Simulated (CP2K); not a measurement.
# C4H5O (SMILES O=C1[CH]CC1) at MNDO

Aim: the vertical ionisation energy of C4H5O at MNDO, from 2 runs. 

The results are computed with CP2K 2026.2.

4 further runs of the same task are left out: 1 that didn't finish, 3 set aside as unsound or not needed.

### 1 The molecule

C4H5O has 10 atoms, charge 0, and is taken as a doublet. As SMILES, `O=C1[CH]CC1`. Geometry: relaxed at GFN2-xTB.

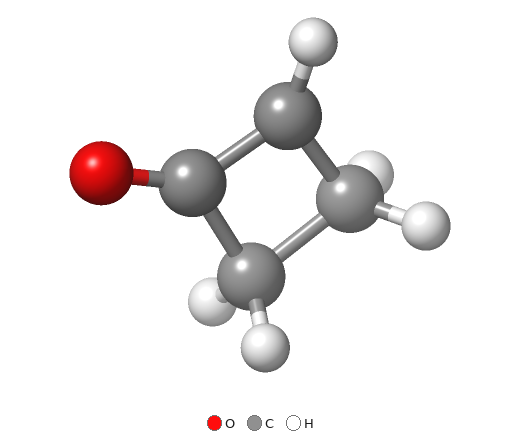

Viewed from a chosen angle; oxygen red, carbon grey, hydrogen white.

### 2 Energy and forces at MNDO

molecule.xyz

```xyz
10

O     -0.503320     0.710310     2.214480
C     -0.322870     0.335180     1.075150
C     -1.149690    -0.088990    -0.009270
C      0.002160    -0.370470    -0.899520
C      0.935990     0.148400     0.214680
H     -2.204260    -0.016630    -0.206270
H      0.009240     0.194960    -1.834670
H      0.135590    -1.424380    -1.153100
H      1.650590    -0.568510     0.611760
H      1.446590     1.080130    -0.013240
```

gas.inp

```
&GLOBAL
    PROJECT_NAME gas
    RUN_TYPE ENERGY_FORCE
    PRINT_LEVEL MEDIUM
&END GLOBAL

&FORCE_EVAL
    METHOD QS
    &DFT
        MULTIPLICITY 2
        LSD T
        &QS
            METHOD MNDO
            EPS_DEFAULT 1.0E-10
            &SE
                &COULOMB
                    CUTOFF [angstrom] 50
                    RC_RANGE [angstrom] 0
                &END COULOMB
                &EXCHANGE
                    CUTOFF [angstrom] 50
                    RC_RANGE [angstrom] 0
                &END EXCHANGE
            &END SE
        &END QS
        &POISSON
            PERIODIC NONE
            POISSON_SOLVER ANALYTIC
        &END POISSON
        &SCF
            SCF_GUESS ATOMIC
            EPS_SCF 1.0E-07
            MAX_SCF 100
            ADDED_MOS 4
            &DIAGONALIZATION
                ALGORITHM STANDARD
            &END DIAGONALIZATION
            &MIXING
                METHOD DIRECT_P_MIXING
                ALPHA 0.4
            &END MIXING
        &END SCF
        &PRINT
            &MOMENTS
                PERIODIC F
                REFERENCE COM
                MAX_MOMENT 1
            &END MOMENTS
            &MO ON
                ENERGIES T
                OCCUPATION_NUMBERS T
                NDIGITS 6
                &EACH
                    QS_SCF 0
                &END EACH
                ADD_LAST NUMERIC
            &END MO
            &HIRSHFELD OFF
            &END HIRSHFELD
        &END PRINT
    &END DFT
    &SUBSYS
        &CELL
            ABC 19.9 18.5 20
            PERIODIC NONE
        &END CELL
        &TOPOLOGY
            COORD_FILE_NAME molecule.xyz
            COORD_FILE_FORMAT XYZ
            &CENTER_COORDINATES
            &END CENTER_COORDINATES
        &END TOPOLOGY
    &END SUBSYS
    &PRINT
        &FORCES ON
        &END FORCES
    &END PRINT
&END FORCE_EVAL
```

Run with:

```
$ OMP_NUM_THREADS=1 cp2k.psmp -i gas.inp > gas.out 2>&1
```

Standard output:

```text
CP2K| version string:                                       CP2K version 2026.2
[...]
 GLOBAL| Method name                                                        CP2K
[...]
 GLOBAL| Run type                                                   ENERGY_FORCE
[...]
                             - Atoms:                                         10
[...]
                             - Spherical basis functions:                     25
[...]
 Number of electrons:                                                         14
[...]
     1 P_Mix/Diag. 0.40E+00    0.0     0.40132174       -24.8584099643 -2.49E+01
[...]
    28 DIIS/Diag.  0.70E-07    0.0     0.00000007       -33.1856916364 -1.78E-13
  *** SCF run converged in    28 steps ***
  Core-core repulsion energy [eV]:                           1981.68593630409759
  Core Hamiltonian energy [eV]:                             -1418.66947654424462
  Two-electron integral energy [eV]:                        -2932.09010684794976
  Electronic energy [eV]:                                   -2884.71452996821972
  Total energy [eV]:                                         -903.02859366412190
  Atomic reference energy [eV]:                               902.92377912548068
  Heat of formation [kcal/mol]:                                -2.41708087331830
[...]
 SE_DIPOLE| Moment [Debye]         -0.26366419       0.68759975       2.46721586
 SE_DIPOLE| Derivative [a.u.]       0.00000000       0.00000000       0.00000000
 ENERGY| Total FORCE_EVAL ( QS ) energy [hartree]            -33.185691636426952
 FORCES| Atomic forces [hartree/bohr]
 FORCES|   Atom     x               y               z               |f|
 FORCES|      1 -3.05535991E-03  5.07012685E-03  1.76460091E-02   1.86124434E-02
 FORCES|      2  2.10079096E-02  1.24750464E-02  2.92418162E-02   3.81056802E-02
 FORCES|      3 -4.95469870E-02 -5.11891478E-03 -2.51638411E-02   5.58061476E-02
 FORCES|      4  7.21744740E-03 -5.87845391E-03 -1.41001671E-02   1.68956350E-02
 FORCES|      5  3.34176147E-03  1.99731941E-04  4.14047452E-03   5.32454616E-03
 FORCES|      6 -5.03222905E-04 -3.96857467E-03  9.73865609E-04   4.11718744E-03
 FORCES|      7  1.29160860E-03  6.27078174E-03 -9.25333110E-03   1.12523372E-02
 FORCES|      8  1.76694711E-03 -1.17899468E-02 -3.17211442E-03   1.23364200E-02
 FORCES|      9  9.63201148E-03 -8.45079775E-03  3.13232232E-03   1.31910224E-02
 FORCES|     10  8.84788418E-03  1.11910010E-02 -3.44503396E-03   1.46762330E-02
 FORCES| Sum    -1.49533164E-15  1.35308431E-16  1.94289029E-16
 FORCES| Total atomic force                                       1.51395948E-15
[...]
```

Run time: 0.32 s. Hardware: 1 thread of Arm Neoverse V1, shared host.

### 3 The singlet cation, same level

molecule.xyz is that of step 2.

molecule.inp

```
&GLOBAL
  PROJECT_NAME molecule
  RUN_TYPE ENERGY_FORCE
  PRINT_LEVEL MEDIUM
&END

&FORCE_EVAL
  METHOD Quickstep
  &DFT
    CHARGE 1
    ! Quickstep
    &QS
      METHOD MNDO
      EPS_DEFAULT 1.0E-10
      &SE
        &COULOMB
          CUTOFF [angstrom] 50
          RC_RANGE [angstrom] 0
        &END
        &EXCHANGE
          CUTOFF [angstrom] 50
          RC_RANGE [angstrom] 0
        &END
      &END
    &END
    ! cluster boundary conditions
    &POISSON
      PERIODIC NONE
      POISSON_SOLVER ANALYTIC
    &END
    &SCF
      SCF_GUESS ATOMIC
      EPS_SCF 1.0E-07
      MAX_SCF 80
      ADDED_MOS 2
      &DIAGONALIZATION
        ALGORITHM STANDARD
      &END
      &MIXING
        METHOD DIRECT_P_MIXING
        ALPHA 0.4
      &END
    &END
    &PRINT
      &MOMENTS
        PERIODIC F
        REFERENCE COM
        MAX_MOMENT 1
      &END
      &MO ON
        ENERGIES T
        OCCUPATION_NUMBERS T
        NDIGITS 6
        &EACH
          QS_SCF 0
        &END
        ADD_LAST NUMERIC
      &END
      &HIRSHFELD OFF
      &END
    &END
  &END
  ! structure
  &SUBSYS
    ! box in angstrom
    &CELL
      ABC 19.9 18.5 20
      PERIODIC NONE
    &END
    &TOPOLOGY
      COORD_FILE_NAME molecule.xyz
      COORD_FILE_FORMAT XYZ
      &CENTER_COORDINATES
      &END
    &END
  &END
  ! extra output
  &PRINT
    &FORCES ON
    &END
  &END
&END
```

Run with:

```
$ OMP_NUM_THREADS=1 cp2k.psmp -i molecule.inp -o molecule.out
```

Standard output:

```text
CP2K| version string:                                       CP2K version 2026.2
[...]
 GLOBAL| Method name                                                        CP2K
[...]
 GLOBAL| Run type                                                   ENERGY_FORCE
[...]
                             - Atoms:                                         10
[...]
                             - Spherical basis functions:                     25
[...]
 Number of electrons:                                                         26
[...]
     1 P_Mix/Diag. 0.40E+00    0.0     0.74631745       -24.4056578291 -2.44E+01
[...]
    26 DIIS/Diag.  0.52E-07    0.0     0.00000007       -32.8290096636 -1.42E-14
  *** SCF run converged in    26 steps ***
  Core-core repulsion energy [eV]:                           1981.68593630409759
  Core Hamiltonian energy [eV]:                             -1382.56117256538232
  Two-electron integral energy [eV]:                        -2984.89509464852381
  Electronic energy [eV]:                                   -2875.00871988964445
  Total energy [eV]:                                         -893.32278358554663
  Atomic reference energy [eV]:                               902.92377912548068
  Heat of formation [kcal/mol]:                               221.40423442431501
[...]
 SE_DIPOLE| Moment [Debye]          2.22163193       1.50965857       4.16878631
 SE_DIPOLE| Derivative [a.u.]       0.00000000       0.00000000       0.00000000
 ENERGY| Total FORCE_EVAL ( QS ) energy [hartree]            -32.829009663553393
 FORCES| Atomic forces [hartree/bohr]
 FORCES|   Atom     x               y               z               |f|
 FORCES|      1 -5.90210189E-03 -1.36255106E-03  5.13396554E-04   6.07905651E-03
 FORCES|      2  4.59039919E-02  2.52047923E-02  7.21575072E-02   8.91580836E-02
 FORCES|      3 -5.43561141E-02 -1.26107090E-02 -5.44235188E-02   7.79457280E-02
 FORCES|      4  1.39074914E-03 -3.46743131E-03  4.68144716E-04   3.76515904E-03
 FORCES|      5  4.42466003E-03  3.10369687E-03  3.37805402E-03   6.37352333E-03
 FORCES|      6 -1.20265283E-02 -3.84409749E-03 -1.10579308E-03   1.26742750E-02
 FORCES|      7 -1.21335768E-03  6.45439901E-03 -1.51051570E-02   1.64711041E-02
 FORCES|      8  1.53223990E-03 -1.64875639E-02 -6.71196000E-03   1.78672306E-02
 FORCES|      9  1.03815354E-02 -9.25552488E-03  4.32405587E-03   1.45649743E-02
 FORCES|     10  9.86492562E-03  1.22649895E-02 -3.49472951E-03   1.61232707E-02
 FORCES| Sum     4.16333634E-17 -3.10515502E-16  8.32667268E-16
 FORCES| Total atomic force                                       8.89656110E-16
[...]
```

Run time: 0.28 s. Hardware: 1 thread of Arm Neoverse V1, shared host.

### 4 Results

At MNDO:

| quantity | value |
| --- | --- |
| doublet C4H5O: total energy | -33.18569 Eh |
| doublet C4H5O: dipole moment | 2.57 D |
| doublet C4H5O: HOMO energy (highest over α and β) | -10.27 eV |
| doublet C4H5O: LUMO energy (lowest over α and β) | -0.65 eV |
| doublet C4H5O: heat of formation at this unrelaxed shape | -2.4 kcal/mol |
| doublet C4H5O: largest force on an atom | 2.870 eV/Å |
| singlet cation: total energy | -32.82901 Eh |
| singlet cation: HOMO energy | -16.97 eV |
| singlet cation: LUMO energy | -9.09 eV |
| singlet cation: HOMO–LUMO gap | 7.88 eV |
| singlet cation: heat of formation at this unrelaxed shape | 221.4 kcal/mol |
| singlet cation: largest force on an atom | 4.585 eV/Å |
| vertical ionisation energy (to the singlet cation) | 9.706 eV |

**Reading.** Removing an electron at fixed nuclei costs 9.71 eV (936 kJ/mol). The largest force (doublet C4H5O) is 2.87 eV/Å: the shape isn't a stationary point for this species at this level. Only the singlet of the ionised species was computed; a triplet could lie lower.
